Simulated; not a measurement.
# Lattice dynamics of (BaO)1(KF)2 [001] superlattice, started as rocksalt type

Aim: the vibrations of (BaO)1(KF)2 [001] superlattice, started as rocksalt type, their spectra, and whether the structure is stable.

Method: DFT LDA, scalar-relativistic, plane waves, PAW.

The structure was built from a prototype and need not be the compound's stable phase.

**1. Starting point**

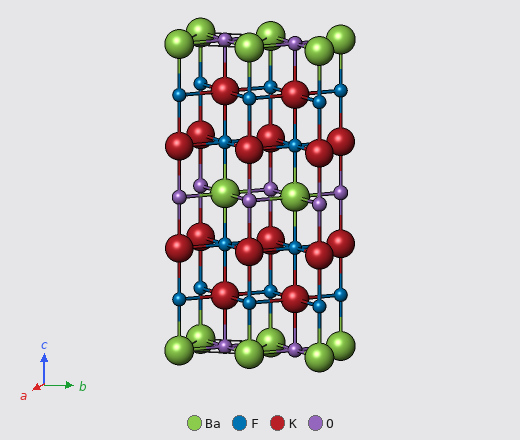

The cell as given, slightly off an axis (barium green, fluorine blue, potassium red, oxygen purple). 1×2×1 cells are drawn. This picture shows the conventional cell, with its axes. Some periodic images of atoms are drawn too.

**2. Relaxation**

Harmonic phonons are second derivatives at a point where the forces vanish, and they are wanted at zero stress, so atoms and cell are relaxed first.

Input file input.yaml:

```yaml
crystal:
  lattice:
    - [2.70667, 2.70667, 0.0]
    - [-2.70667, 2.70667, 0.0]
    - [2.70667, 0.0, 8.12]
  atoms:
    - { symbol: Ba, position: [0.0, 0.0, 0.0] }
    - { symbol: F, position: [0.833333, 0.166667, 0.333333] }
    - { symbol: F, position: [0.166667, 0.833333, 0.666667] }
    - { symbol: K, position: [0.333333, 0.666667, 0.333333] }
    - { symbol: K, position: [0.666667, 0.333333, 0.666667] }
    - { symbol: O, position: [0.5, 0.5, 0.0] }
kpoints:
  mp_grid: { grid: [6, 6, 6] }
hamiltonian:
  xc: lda
scf:
  occupations: { method: gaussian, width: 0.02 }
output:
  forces: true
  stress: true
  eigenvalues: true
relax:
  adjacent_minimum: "off"
  f_tol: 0.005
  max_steps: 80
  cell: { stress_tol: 0.05 }
```

Started as:

```
$ dft run input.yaml --threads 8 --pin off --max-ram 14336MiB --backend cpu --events-out ev --progress --plain --runs-dir out
```

Numbers of over 12 decimals in the logs are rounded to 6 here.

Log:

```text
Warning: the atoms were moved onto the symmetric positions of the space group found under crystal.symmetry.tolerance 1.0e-5 (fractional; no operation is sought that the atoms, as they stand in a round, miss by more than twice it, and no atom is moved by as much as it), and the run uses the moved positions. Before a round's move an operation carried an atom to 5.41e-6 Å from where it should land, the largest such dist [...]
Engine: dft, x86_64-unknown-linux-gnu
Pseudopotentials: kind: paw
Pseudopotential: Ba, paw, valence charge 10, recommended cutoff 420 eV (normal), Ba.paw
Pseudopotential: F, paw, valence charge 7, recommended cutoff 420 eV (normal), F.paw
Pseudopotential: K, paw, valence charge 9, recommended cutoff 420 eV (normal), K.paw
Pseudopotential: O, paw, valence charge 6, recommended cutoff 420 eV (normal), O.paw
Functional definition: SPW92
  exchange = slater_x
  correlation = pw_c
Crystal: 6 atoms, lattice volume = 118.975 Å³
Basis set: ecut = 420 eV, 2303 PW (Γ)
Bands: 30, of which v1, the nominal top of the filled ones, is band 24 counted from 1 (23 counted from 0)
Symmetry: 16 space group operations
Space group: I4/mmm (ITA 139), of the structure as read, at distance tolerance 4.9e-5 Å
k-points: 30 of 216
Non-local potential: Ba, projectors of the file, l = 0: 3, l = 1: 2, l = 2: 2, l = 3: 2
Non-local potential: F, projectors of the file, l = 0: 2, l = 1: 2, l = 2: 1
Non-local potential: K, projectors of the file, l = 0: 3, l = 1: 2, l = 2: 2
Non-local potential: O, projectors of the file, l = 0: 2, l = 1: 2, l = 2: 1
PAW form: soft (Blöchl's): semilocal exchange-correlation on the pseudo side does not see the compensation charge
PAW frozen core: Ba, regenerated for the run's functional, and the local potential with it (the file was generated under x = pbe(κ = 0.804, μ = 0.219515), c = pbe(β = 0.066725))
PAW frozen core: F, regenerated for the run's functional, and the local potential with it (the file was generated under x = pbe(κ = 0.804, μ = 0.219515), c = pbe(β = 0.066725))
PAW frozen core: K, regenerated for the run's functional, and the local potential with it (the file was generated under x = pbe(κ = 0.804, μ = 0.219515), c = pbe(β = 0.066725))
PAW frozen core: O, regenerated for the run's functional, and the local potential with it (the file was generated under x = pbe(κ = 0.804, μ = 0.219515), c = pbe(β = 0.066725))
PAW one-centre angular grid: Ba, 194 points (default); XC on 64 Gauss nodes
PAW one-centre angular grid: F, 110 points (default); XC on 64 Gauss nodes
PAW one-centre angular grid: K, 110 points (default); XC on 64 Gauss nodes
PAW one-centre angular grid: O, 110 points (default); XC on 64 Gauss nodes
Initial density: superposition of atomic densities (neutral atoms: chi_scale 0, normalization atom), corrected by the library's trained network
Initial wavefunctions: pseudopotential atomic-orbital guess
Functional: x = slater, c = lda
SCF iter   1: F=—  HF=-10922.948239 eV  |F-HF|=—  |Δ(HF+E_count)|=         —  Δρ=1.58e-2  dr2=2.60e-1  ethr=1.77e-3  ⟨swp⟩=9.2  Hψ=4895  notcnv=0
preconditioner: auto → Resta (q_TF=auto, 2.345 Å⁻¹)  ε∞=3.4  [insulator: Δε(μ)=2.104 eV  Ē_g=14.266 eV  σ=0.020 eV  W_gap=1.00  n_scr=26 (ndim 8)  ℏωp=22.1 eV  f_vac=0.075  D(μ)=0.00/eV (n_scr^D=0)  ε∞_Penn≈3.4]
SCF iter   2: F=—  HF=-10922.892570 eV  |F-HF|=—  |Δ(HF+E_count)|=   5.57e-2  Δρ=7.56e-3  dr2=3.74e-2  ethr=5.42e-4  ⟨swp⟩=2.4  Hψ=1930  notcnv=0  defer=43
SCF iter   3: F=—  HF=-10922.883977 eV  |F-HF|=—  |Δ(HF+E_count)|=   8.59e-3  Δρ=2.35e-3  dr2=4.54e-3  ethr=7.80e-5  ⟨swp⟩=2.2  Hψ=1568  notcnv=0  defer=43
SCF iter   4: F=—  HF=-10922.883004 eV  |F-HF|=—  |Δ(HF+E_count)|=   9.73e-4  Δρ=1.27e-3  dr2=1.67e-3  ethr=9.46e-6  ⟨swp⟩=2.4  Hψ=1577  notcnv=0  defer=43
SCF iter   5: F=—  HF=-10922.882629 eV  |F-HF|=—  |Δ(HF+E_count)|=   3.74e-4  Δρ=2.12e-4  dr2=5.23e-5  ethr=3.47e-6  ⟨swp⟩=2.0  Hψ=1176  notcnv=0  defer=43
SCF iter   6: F=—  HF=-10922.882643 eV  |F-HF|=—  |Δ(HF+E_count)|=   1.32e-5  Δρ=4.44e-5  dr2=1.73e-6  ethr=1.09e-7  ⟨swp⟩=2.0  Hψ=1558  notcnv=0  defer=43
SCF iter   7: F=-10922.882643 eV  HF=-10922.882643 eV  |F-HF|=2.24e-9  |Δ(HF+E_count)|=   9.11e-7  Δρ=8.57e-6  dr2=8.02e-8  ethr=2.08e-10  ⟨swp⟩=9.0  Hψ=5137  notcnv=0
SCF 1 converged in 7 iterations: F = -10922.882643 eV  dr2 = 8.02e-8
  greatest PAW one-centre occupation: 0.985 electrons in one spin orbital (limit 2), on the K atom at site 4 (counted from 0), in its partial waves of l = 0
relax step   1: F+E_penalty+E_count = -10922.88264347 eV  Δ(F+E_penalty+E_count) = +0.000e0 eV  max|allowed force component| = 1.013e-1 eV/Å  Δτ_max = 0.0000 Å  P = -3.452 GPa  Ω = 118.975 Å³  (7 SCF iters, dr2 threshold 1.00e-7 eV, accepted)
Crystal: 6 atoms, lattice volume = 103.377 Å³
Basis set: ecut = 420 eV, 2007 PW (Γ)
Initial density: handed on by an earlier stage of this run
Initial wavefunctions: those handed on with the density
iter 1 solved again at ethr=7.85e-4 eV; its pass at ethr=3.10e-3 eV (dr2=3.77e-1 eV) is discarded
SCF iter   1: F=—  HF=-10923.008800 eV  |F-HF|=—  |Δ(HF+E_count)|=         —  Δρ=1.73e-2  dr2=3.77e-1  ethr=7.85e-4  ⟨swp⟩=1.1  Hψ=5530  notcnv=0
preconditioner: auto → Resta (q_TF=auto, 2.401 Å⁻¹)  ε∞=3.6  [insulator: Δε(μ)=2.382 eV  Ē_g=14.772 eV  σ=0.020 eV  W_gap=1.00  n_scr=20 (ndim 8)  ℏωp=23.7 eV  f_vac=0.021  D(μ)=0.00/eV (n_scr^D=0)  ε∞_Penn≈3.6]
SCF iter   2: F=—  HF=-10922.906693 eV  |F-HF|=—  |Δ(HF+E_count)|=   1.02e-1  Δρ=9.47e-3  dr2=6.80e-2  ethr=7.85e-4  ⟨swp⟩=2.7  Hψ=1421  notcnv=0
SCF iter   3: F=—  HF=-10922.887265 eV  |F-HF|=—  |Δ(HF+E_count)|=   1.94e-2  Δρ=3.50e-3  dr2=2.68e-2  ethr=1.42e-4  ⟨swp⟩=3.2  Hψ=1806  notcnv=0  defer=45
SCF iter   4: F=—  HF=-10922.875877 eV  |F-HF|=—  |Δ(HF+E_count)|=   1.14e-2  Δρ=2.28e-3  dr2=5.65e-3  ethr=5.58e-5  ⟨swp⟩=3.0  Hψ=1677  notcnv=0  defer=46
SCF iter   5: F=—  HF=-10922.874195 eV  |F-HF|=—  |Δ(HF+E_count)|=   1.68e-3  Δρ=7.07e-4  dr2=8.03e-4  ethr=1.18e-5  ⟨swp⟩=2.5  Hψ=1870  notcnv=0  defer=44
SCF iter   6: F=—  HF=-10922.873944 eV  |F-HF|=—  |Δ(HF+E_count)|=   2.51e-4  Δρ=2.04e-4  dr2=5.34e-5  ethr=1.67e-6  ⟨swp⟩=2.1  Hψ=1149  notcnv=0  defer=44
SCF iter   7: F=—  HF=-10922.873934 eV  |F-HF|=—  |Δ(HF+E_count)|=   9.90e-6  Δρ=3.54e-5  dr2=1.39e-6  ethr=1.11e-7  ⟨swp⟩=2.1  Hψ=1259  notcnv=0  defer=44
SCF iter   8: F=-10922.873934 eV  HF=-10922.873934 eV  |F-HF|=1.26e-8  |Δ(HF+E_count)|=   1.21e-7  Δρ=7.26e-6  dr2=4.09e-8  ethr=1.25e-9  ⟨swp⟩=10.6  Hψ=4803  notcnv=0
SCF 2 converged in 8 iterations: F = -10922.873934 eV  dr2 = 4.09e-8
[...]
SCF iter   6: F=—  HF=-10922.994106 eV  |F-HF|=—  |Δ(HF+E_count)|=   1.81e-4  Δρ=1.81e-4  dr2=2.77e-5  ethr=1.21e-6  ⟨swp⟩=2.0  Hψ=1579  notcnv=0  defer=43
SCF iter   7: F=—  HF=-10922.994100 eV  |F-HF|=—  |Δ(HF+E_count)|=   6.41e-6  Δρ=2.65e-5  dr2=8.21e-7  ethr=5.77e-8  ⟨swp⟩=2.1  Hψ=1177  notcnv=0  defer=43
SCF iter   8: F=—  HF=-10922.994100 eV  |F-HF|=—  |Δ(HF+E_count)|=   2.56e-7  Δρ=5.57e-6  dr2=2.27e-8  ethr=1.71e-9  ⟨swp⟩=2.7  Hψ=1480  notcnv=0  defer=43
SCF iter   9: F=—  HF=-10922.994100 eV  |F-HF|=—  |Δ(HF+E_count)|=   8.75e-9  Δρ=8.41e-7  dr2=5.18e-10  ethr=4.73e-11  ⟨swp⟩=2.7  Hψ=1643  notcnv=0  defer=43
SCF iter  10: F=-10922.994100 eV  HF=-10922.994100 eV  |F-HF|=1.27e-11  |Δ(HF+E_count)|=  3.82e-11  Δρ=1.16e-7  dr2=1.70e-11  ethr=1.00e-12  ⟨swp⟩=10.3  Hψ=4231  notcnv=0
SCF 3 converged in 10 iterations: F = -10922.994100 eV  dr2 = 1.70e-11
relax step   3: F+E_penalty+E_count = -10922.99410021 eV  Δ(F+E_penalty+E_count) = -1.115e-1 eV  max|allowed force component| = 9.742e-2 eV/Å  Δτ_max = 0.0150 Å  P = -0.367 GPa  Ω = 111.871 Å³  energy of the carried Pulay correction = +1.945e-2 eV  (10 SCF iters, accepted)
[...]
relax step   4: F+E_penalty+E_count = -10922.99942615 eV  Δ(F+E_penalty+E_count) = -5.326e-3 eV  max|allowed force component| = 5.270e-2 eV/Å  Δτ_max = 0.0270 Å  P = +0.082 GPa  Ω = 110.956 Å³  energy of the carried Pulay correction = +2.204e-2 eV  (7 SCF iters, dr2 threshold 5.93e-7 eV, accepted)
[...]
relax step   5: F+E_penalty+E_count = -10922.99976051 eV  Δ(F+E_penalty+E_count) = -3.344e-4 eV  max|allowed force component| = 2.522e-2 eV/Å  Δτ_max = 0.0158 Å  P = +0.012 GPa  Ω = 111.002 Å³  energy of the carried Pulay correction = +2.191e-2 eV  (6 SCF iters, dr2 threshold 1.74e-7 eV, accepted)
[...]
relax step   6: F+E_penalty+E_count = -10922.99982102 eV  Δ(F+E_penalty+E_count) = -6.050e-5 eV  max|allowed force component| = 5.995e-4 eV/Å  Δτ_max = 0.0055 Å  P = -0.000 GPa  Ω = 111.049 Å³  energy of the carried Pulay correction = +2.178e-2 eV  (6 SCF iters, dr2 threshold 3.97e-8 eV, accepted)
[...]
relax step   7: F+E_penalty+E_count = -10922.98504463 eV  Δ(F+E_penalty+E_count) = +1.478e-2 eV  max|allowed force component| = 6.157e-4 eV/Å  Δτ_max = 0.0000 Å  P = -0.260 GPa  Ω = 111.049 Å³  stress off target by 2.72e-1 GPa  SCF on the basis re-selected at this cell (its energy is not comparable with the rows above)  (7 SCF iters)
[...]
relax step   8: F+E_penalty+E_count = -10922.98697779 eV  Δ(F+E_penalty+E_count) = -1.933e-3 eV  max|allowed force component| = 2.780e-3 eV/Å  Δτ_max = 0.0016 Å  P = +0.031 GPa  Ω = 110.495 Å³  energy of the carried Pulay correction = +1.546e-3 eV  (6 SCF iters, dr2 threshold 1.86e-7 eV, accepted)
[...]
relax step   9: F+E_penalty+E_count = -10922.98682245 eV  Δ(F+E_penalty+E_count) = +1.553e-4 eV  max|allowed force component| = 1.699e-4 eV/Å  Δτ_max = 0.0005 Å  P = -0.000 GPa  Ω = 110.557 Å³  energy of the carried Pulay correction = +1.375e-3 eV  (6 SCF iters, dr2 threshold 1.13e-8 eV, accepted)
iter 1 solved again at ethr=1.75e-7 eV; its pass at ethr=3.10e-3 eV (dr2=8.40e-5 eV) is discarded
SCF iter   1: F=—  HF=-10922.985409 eV  |F-HF|=—  |Δ(HF+E_count)|=         —  Δρ=4.08e-5  dr2=2.77e-7  ethr=1.75e-7  ⟨swp⟩=2.9  Hψ=7042  notcnv=0
preconditioner: auto → Resta (q_TF=auto, 2.374 Å⁻¹)  ε∞=3.4  [insulator: Δε(μ)=2.308 eV  Ē_g=14.649 eV  σ=0.020 eV  W_gap=1.00  n_scr=22 (ndim 8)  ℏωp=22.9 eV  f_vac=0.044  D(μ)=0.00/eV (n_scr^D=0)  ε∞_Penn≈3.4]
SCF iter   2: F=—  HF=-10922.985408 eV  |F-HF|=—  |Δ(HF+E_count)|=   5.36e-7  Δρ=1.81e-5  dr2=9.95e-8  ethr=5.77e-10  ⟨swp⟩=2.0  Hψ=1608  notcnv=0
SCF iter   3: F=—  HF=-10922.985408 eV  |F-HF|=—  |Δ(HF+E_count)|=   5.18e-9  Δρ=8.92e-6  dr2=1.49e-8  ethr=2.07e-10  ⟨swp⟩=2.0  Hψ=1197  notcnv=0
SCF iter   4: F=—  HF=-10922.985408 eV  |F-HF|=—  |Δ(HF+E_count)|=  5.06e-10  Δρ=2.29e-6  dr2=4.03e-9  ethr=3.10e-11  ⟨swp⟩=2.0  Hψ=1470  notcnv=0
SCF iter   5: F=—  HF=-10922.985408 eV  |F-HF|=—  |Δ(HF+E_count)|=  8.62e-10  Δρ=2.40e-7  dr2=1.37e-10  ethr=8.41e-12  ⟨swp⟩=2.0  Hψ=1470  notcnv=0
SCF iter   6: F=-10922.985408 eV  HF=-10922.985408 eV  |F-HF|=5.46e-12  |Δ(HF+E_count)|=  4.00e-11  Δρ=7.82e-8  dr2=9.24e-12  ethr=1.00e-12  ⟨swp⟩=4.0  Hψ=3129  notcnv=0
SCF 10 converged in 6 iterations: F = -10922.985408 eV  dr2 = 9.24e-12
relax step  10: F+E_penalty+E_count = -10922.98540831 eV  Δ(F+E_penalty+E_count) = +1.414e-3 eV  max|allowed force component| = 1.733e-4 eV/Å  Δτ_max = 0.0000 Å  P = -0.014 GPa  Ω = 110.557 Å³  stress off target by 1.46e-2 GPa  SCF on the basis re-selected at this cell (its energy is not comparable with the rows above)  (6 SCF iters)
basis re-selected at this cell: Δ(F+E_penalty+E_count) = +1.414e-3 eV, ΔP = -0.013 GPa vs the last step (what re-selecting the basis moved, of the pressure what is left beyond the Pulay correction that the steps carried, after the strain that the cell walked since its last selection, with what the two solves' SCF thresholds leave and, on support functions, any second-order correction that the steps lacked; it is no m [...]
SCF converged after 6 iterations
Free energy (F): -10922.985408 eV
Harris-Foulkes:  -10922.985408 eV  (|F-HF|=5.46e-12)
Internal energy: -10922.985408 eV  (E = F + TS)
E sigma→0 (E₀):  -10922.985408 eV
Fermi energy:    8.152137 eV
--- Per-component energies (eV) ---
  E_band       = -239.950977
  E_kinetic    = 1266.880744
  E_local      = -2690.345163  (includes V_loc(G=0)·N_el)
  E_nonlocal   = 292.611018
  E_hartree    = 962.540124
  E_xc         = -666.140414
  E_vxc        = -764.338672  (∫ρ·V_xc dr)
  E_paw        = -7064.731898  (= ΣΔE_a)
  E_vpaw       = -269.845653  (= ΣTr[D̂ρ^β])
  E_aug_tail   = 0.006481  (compensation charges beyond the density's cutoff)
  E_ewald      = -3024.927241
  E_core_change = 1.120940  (= ΣΔE_core)
  E_smearing   = -0.000000  (= −TS)
  E_closure    = 0.000000  (closes the sum)
  Σ components = -10922.985408   (vs F -10922.985408, Δ=0.00e0)
--- Forces (eV/Å), atoms counted from 1 ---
  atom   1  Ba     0.00000000     0.00000000     0.00000000
  atom   2  F      0.00000000     0.00000000     0.00000006
  atom   3  F      0.00000000     0.00000000    -0.00000006
  atom   4  K      0.00000000    -0.00000000    -0.00017330
  atom   5  K      0.00000000     0.00000000     0.00017330
  atom   6  O     -0.00000000     0.00000000     0.00000000
  max |Σ_I F_I| component: 5.42e-20 eV/Å
--- Stress (GPa, compression-positive) ---
       -0.014589       0.000000       0.000000
       -0.000000      -0.014589       0.000000
        0.000000       0.000000      -0.011830
  P = ⅓ Tr σ = -0.0137 GPa (-0.137 kbar)
--- Band table (eV; the first three rows and the last of 30) ---
  k-point 0: bands = [... 20 lower, 2.7795, 5.8824, 6.5392, 6.5392, 9.3060, 9.4550, 11.1654, 12.2789, ... 2 higher]
  k-point 1: bands = [... 20 lower, 2.7436, 5.8762, 6.5391, 6.5391, 9.4361, 9.4587, 11.2667, 11.8231, ... 2 higher]
  k-point 2: bands = [... 20 lower, 2.6884, 5.8714, 6.5388, 6.5388, 9.4010, 9.8505, 11.1919, 11.5281, ... 2 higher]
  k-point 29: bands = [... 20 lower, 2.7626, 5.8536, 6.9960, 6.9974, 9.8181, 10.0171, 11.9812, 12.5340, ... 2 higher]
--- Relaxed structure (8 steps of the walk, 7 accepted, 2 SCFs on fresh bases) ---
  F+E_penalty+E_count = -10922.98540831 eV   max|allowed force component| = 1.733e-4 eV/Å   (the final SCF, on the basis selected at the relaxed cell)
  cell:  # Å, volume = 110.5566 Å³
    - [2.636478, 2.636478, 0.0]
    - [-2.636478, 2.636478, 0.0]
    - [2.636478, 0, 7.952551]
  atoms:
    - { symbol: Ba, position: [0, 0, 0.0] }
    - { symbol: F, position: [0.832048, 0.167952, 0.335903] }
    - { symbol: F, position: [0.167952, 0.832048, 0.664097] }
    - { symbol: K, position: [0.330954, 0.669046, 0.338091] }
    - { symbol: K, position: [0.669046, 0.330954, 0.661909] }
    - { symbol: O, position: [0.5, 0.5, 0.0] }
```

Wall time 5.1 s (8 threads of AMD EPYC 9R45, shared host); peak memory 0.64 GiB.

Step by step:

```tsv
step	energy less that of the first step (eV)	largest force component (eV/Å)	pressure (GPa)	volume (Å³)
1	0.0000	0.1013	-3.45	118.98
2	0.0087	0.4672	5.27	103.38
3	-0.1115	0.0974	-0.37	111.87
4	-0.1168	0.0527	0.08	110.96
5	-0.1171	0.0252	0.01	111.00
6	-0.1172	0.0006	0.00	111.05
7*	-0.1024	0.0006	-0.26	111.05
8	-0.1043	0.0028	0.03	110.49
9	-0.1042	0.0002	0.00	110.56
10*	-0.1028	0.0002	-0.01	110.56
```

Relaxation steps marked * repeat the geometry before them on a plane-wave basis chosen anew for their cell, so energy and pressure can jump there. Relaxation step 2 was tried and not accepted.

Forces are held to the 16 operations that the run works with; a distortion that breaks them can't arise in this run.

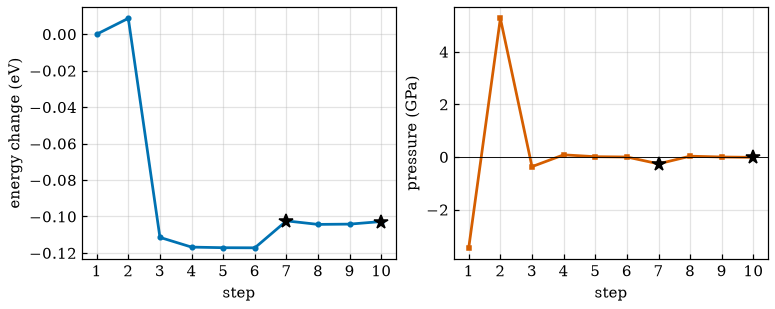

Energy and pressure along the relaxation. Stars mark steps on a basis chosen anew.

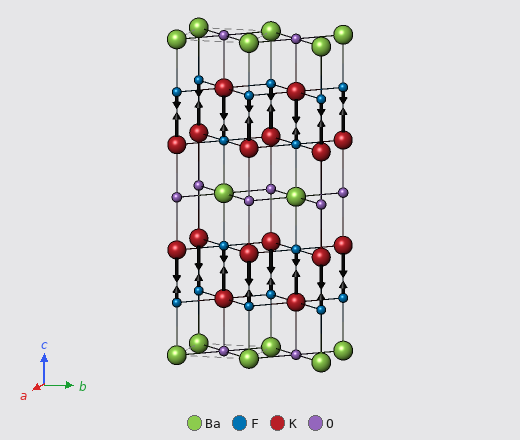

Displacements in the relaxation, exaggerated, measured against the changing cell; the longest in the cell stands for 0.04 Å. 1×2×1 conventional cells are drawn. Some periodic images of atoms are drawn too.

```tsv
conventional cell, symmetrised	before	after	change
a (Å)	3.828	3.729	-2.6 %
b (Å)	3.828	3.729	-2.6 %
c (Å)	16.240	15.905	-2.1 %
volume (Å³/atom)	19.83	18.43	-7.1 %
```

The atoms that moved most (Å, as changes of fractional coordinates times the final cell):

```tsv
atom	dx	dy	dz	length
K5	0.000	0.000	-0.038	0.038
K4	0.000	0.000	0.038	0.038
F2	0.000	0.000	0.020	0.020
F3	0.000	0.000	-0.020	0.020
```

Numbers from this step:

```yaml
pressure: -0.01367 GPa
gap_on_the_k_mesh: 2.308 eV
volume_per_atom: 18.43 Å³
direct_gap_on_mesh: 2.738 eV
```

In this step the volume went from 19.83 to 18.43 Å³/atom.

**3. Tight relaxation**

Phonons need a cell at rest on their own settings, so the relaxation is repeated with tight tolerances on forces and stress, using the mesh and the filling of the phonon run that follows.

Input file input.yaml:

```yaml
crystal:
  lattice:
    - [2.636477939, 2.636477939, 0.0]
    - [-2.636477939, 2.636477939, 0.0]
    - [2.636477939, 0.0, 7.9525510769]
  atoms:
    - { symbol: Ba, position: [0.0, 0.0, 0.0] }
    - { symbol: F, position: [0.8320484276, 0.1679515724, 0.3359031447] }
    - { symbol: F, position: [0.1679515724, 0.8320484276, 0.6640968553] }
    - { symbol: K, position: [0.3309543874, 0.6690456126, 0.3380912252] }
    - { symbol: K, position: [0.6690456126, 0.3309543874, 0.6619087748] }
    - { symbol: O, position: [0.5, 0.5, 0.0] }
kpoints:
  mp_grid: { grid: [8, 8, 8] }
hamiltonian:
  xc: lda
scf:
  occupations: { method: fixed }
output:
  forces: true
  stress: true
  eigenvalues: true
relax:
  adjacent_minimum: "off"
  f_tol: 0.001
  max_steps: 60
  cell: { stress_tol: 0.01 }
```

Log:

```text
[...]
Crystal: 6 atoms, lattice volume = 110.557 Å³
Basis set: ecut = 420 eV, 2159 PW (Γ)
Bands: 30, of which v1, the nominal top of the filled ones, is band 24 counted from 1 (23 counted from 0)
Symmetry: 16 space group operations
[...]
k-points: 59 of 512
[...]
cell:  # Å, volume = 110.5338 Å³
    - [2.636284, 2.636284, 0.0]
    - [-2.636284, 2.636284, 0.0]
    - [2.636284, 0, 7.952078]
  atoms:
    - { symbol: Ba, position: [0, 0, 0.0] }
    - { symbol: F, position: [0.832047, 0.167953, 0.335906] }
    - { symbol: F, position: [0.167953, 0.832047, 0.664094] }
    - { symbol: K, position: [0.330957, 0.669043, 0.338087] }
    - { symbol: K, position: [0.669043, 0.330957, 0.661913] }
    - { symbol: O, position: [0.500000, 0.500000, 0.0] }
[key lines of the parts left out:]
SCF converged after 5 iterations
Free energy (F): -10922.985436 eV
Fermi energy:    7.000614 eV
P = ⅓ Tr σ = -0.0017 GPa (-0.017 kbar)
```

Elapsed: 2.9 s, on 8 threads; peak memory 0.67 GiB; 20 s of CPU time.

Little changed from the start: no atom moved by 0.005 Å and no cell edge by 0.1 %.

This step gave:

```yaml
pressure: -0.001689 GPa
volume_per_atom: 18.42 Å³
direct_gap_on_mesh: 2.737 eV
```

The largest force component left is 0.12 meV/Å and the pressure is -0.002 GPa, within the tolerances set. The cell now holds 18.42 Å³/atom.

[end of part 1 of 2]

[Logs are printed without paths, hosts, clocks, repeated set-up lines and the standing remarks that a program may print on its own settings, such as how far it seeks lower states.]

[Hosts, paths, dates, database ids (printed as entryN), source tags and the programs' standing remarks are cut or masked in the printed files.]
